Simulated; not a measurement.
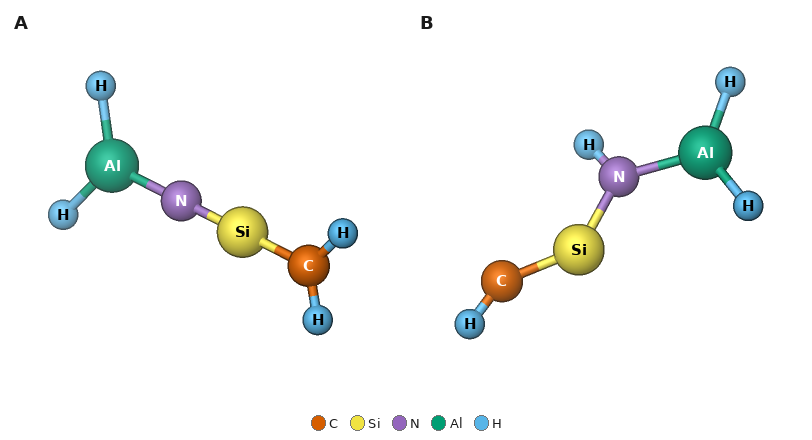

2 stationary structures of one formula. Geometries: PBE0-D4/def2-TZVP. Electronic energies: PBE0-D4/def2-TZVP, without zero-point energy. No frequency run is at hand to confirm each as a minimum. Each is one conformer, not always the lowest.

**Which structure is the most stable?**

A is lowest; B lies 26.7 kcal/mol above it (Cs).

Of two timed runs behind this (PBE0-D4/def2-TZVP; inputs of 8 atoms), the shorter took 31 s of wall time and the longer 41 s, on 2 threads of Arm Neoverse V1. The hosts were shared, so the times are rough. The program was a development build.
